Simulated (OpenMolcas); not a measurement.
**A workflow on triplet P2H4**

Aim: a single-point energy (ROHF/STO-3G), then the energy (FCI/STO-3G) of triplet P2H4. 

Program for the calculation: OpenMolcas 26.06.

## Step 1: The system as given

P2H4: 6 atoms, total charge 0, spin state triplet. As SMILES of the parent species, `PP`. Geometry: relaxed at PBE0-D4/def2-TZVP. This is one conformer, not always the lowest. That shape belongs to the parent species and isn't relaxed for this state.

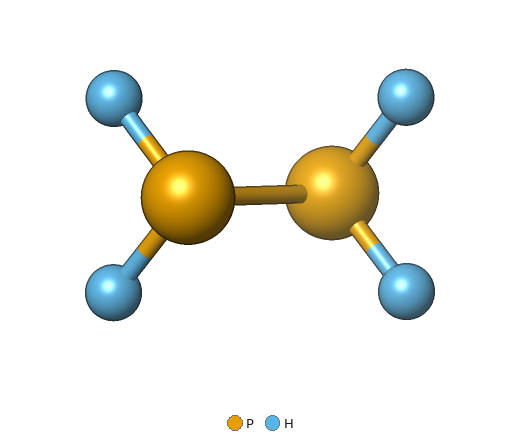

Viewed from a chosen angle; phosphorus amber, hydrogen blue.

## Step 2: A single-point energy at ROHF/STO-3G (run 1)

Contents of geom.xyz:

```xyz
6

P      0.365100    -1.048800    -0.082300
P     -0.365200     1.049100     0.078100
H     -0.497000    -1.521600     0.945000
H     -0.572100    -1.392900    -1.094900
H      0.502800     1.524600    -0.942900
H      0.566400     1.389600     1.097000
```

Contents of step1.inp:

```
* H4P2 Hartree-Fock

&gateway
  baslib
  $CurrDir
  coord
  geom.xyz
  basis
  STO-3G
  group
  NoSym

&seward

&scf
  uhf
  spin
  3
  prorbitals
  1 1

&rasscf
  fileorb
  $Project.UnaOrb
  spin
  3
  nactel
  2 0 0
  inactive
  16
  ras2
  2
  outorbitals
  Canonical
  orblisting
  Nothing
```

The basis set STO-3G is read from a file made from the Basis Set Exchange's data (not shown).

On the command line:

```
$ export MOLCAS_MEM=1860
$ pymolcas step1.inp > step1.log
```

Output, cut to the lines that bear on the results:

```text
--- Start Module: gateway ---
[...]
--- Stop Module: gateway /rc=_RC_ALL_IS_WELL_ ---
[...]
      Basis functions           22
[...]
--- Start Module: scf ---
[...]
       Convergence after  14 Iterations
[...]
::    Total SCF energy                               -675.9144179190
[...]
      Total spin, S                                     1.0053758291
[...]
--- Stop Module: scf /rc=_RC_ALL_IS_WELL_ ---
--- Start Module: rasscf ---
[...]
      Number of active orbitals                  2
[...]
      Spin quantum number                      1.0
[...]
      Active orbitals                            2
[...]
      Number of CSFs                             1
[...]
      Number of root(s) required                 1
[...]
      Convergence after  9 iterations
[...]
      printout of CI-coefficients larger than  0.05 for root  1
      energy=    -675.911835
      conf/sym  11     Coeff  Weight
             1  uu   1.00000 1.00000
      Natural orbitals and occupation numbers for root  1
      sym 1:   1.000000   1.000000
      ************************************************************************************************************************
      *                                                    Final results                                                     *
[...]
::    RASSCF root number  1 Total energy:   -675.91183470
[...]
      Total electronic charge=   34.000000
      Total            charge=   -0.000000
[...]
      Dipole Moment (debye):
      Origin of the operator (angstrom)=   -0.0000    0.0001   -0.0019
                   X=  1.1812E-04               Y=  1.1697E-04               Z=  6.7603E-04           Total=  6.9617E-04
      Quadrupole Moment (debye*angstrom):
[...]
--- Stop Module: rasscf /rc=_RC_ALL_IS_WELL_ ---
[...]
```

Run time: 2.2 s. Hardware: 1 thread of Arm Neoverse V2, shared host; peak memory 0.37 GiB.

## Step 3: A single-point energy at FCI/STO-3G (run 2)

geom.xyz is that of step 2.

Contents of step2.inp:

```
* H4P2 full CI

&GATEWAY
  BasLib=$CurrDir
  Coord=geom.xyz
  Basis=STO-3G
  Group=NoSym

&SEWARD

&RASSCF
  FileOrb=$CurrDir/step1.RasOrb
  Spin=3
  Nactel=14 0 0
  Inactive=10
  Ras2=12
  CIRoot=3 3 1
  OrbListing=Nothing
  OrbAppear=Compact
  CIOnly
```

The basis set STO-3G is read from a file made from the Basis Set Exchange's data (not shown).

On the command line:

```
$ export MOLCAS_MEM=1860
$ pymolcas step2.inp > step2.log
```

Output, cut to the lines that bear on the results:

```text
--- Start Module: gateway ---
[...]
--- Stop Module: gateway /rc=_RC_ALL_IS_WELL_ ---
--- Start Module: seward ---
[...]
      Basis functions           22
--- Stop Module: seward /rc=_RC_ALL_IS_WELL_ ---
--- Start Module: rasscf ---
[...]
      Number of active orbitals                 12
[...]
      Spin quantum number                      1.0
[...]
      Active orbitals                           12
[...]
      Number of CSFs                        283140
[...]
      Number of root(s) required                 3
[...]
      printout of CI-coefficients larger than  0.05 for root  1
      energy=    -676.009108
      conf/sym  111111111111     Coeff  Weight
             1  222222uu0000   0.95578 0.91352
          1827  22ud22uuud00  -0.06431 0.00414
          2761  2222uu220000  -0.05539 0.00307
[...]
      Natural orbitals and occupation numbers for root  1
      sym 1:   1.992751   1.985324   1.965629   1.961874   1.967658   1.970541   1.011569   1.000443   0.041438   0.037364
               0.034614   0.030795
      Natural orbitals and occupation numbers for root  2
      sym 1:   1.990155   1.984042   1.963323   1.953951   1.946921   1.822447   1.171728   0.061167   0.830811   0.186711
               0.044971   0.043774
      Natural orbitals and occupation numbers for root  3
      sym 1:   1.987377   1.981540   1.954806   1.950860   1.958878   1.109687   1.887611   0.949494   0.050358   0.045234
               0.090815   0.033340
[...]
::    RASSCF root number  1 Total energy:   -676.00910826
::    RASSCF root number  2 Total energy:   -675.91174206
::    RASSCF root number  3 Total energy:   -675.89464059
[...]
      Total electronic charge=   34.000000
      Total            charge=   -0.000000
[...]
      Dipole Moment (debye):
      Origin of the operator (angstrom)=   -0.0000    0.0001   -0.0019
                   X= -2.8068E-04               Y=  6.7903E-04               Z=  1.6388E-03           Total=  1.7960E-03
      Quadrupole Moment (debye*angstrom):
[...]
--- Stop Module: rasscf /rc=_RC_ALL_IS_WELL_ ---
[...]
```

Wall time 56 s (1 thread of Arm Neoverse V2, shared host); peak memory 0.37 GiB.

The roots found:

| excited state | energy (eV) |
| --- | --- |
| 1 | 2.649 |
| 2 | 3.115 |

## Step 4: What came out

```
                                                            quantity          value
                                    run 1, ROHF/STO-3G: total energy  -675.91183 Eh
                                   run 1, ROHF/STO-3G: dipole moment         0.00 D
                                     run 2, FCI/STO-3G: total energy  -676.00911 Eh
run 2, FCI/STO-3G: lowest excitation energy within this active space        2.65 eV
```

**Reading.** Excitation energies in a minimal basis are rough.
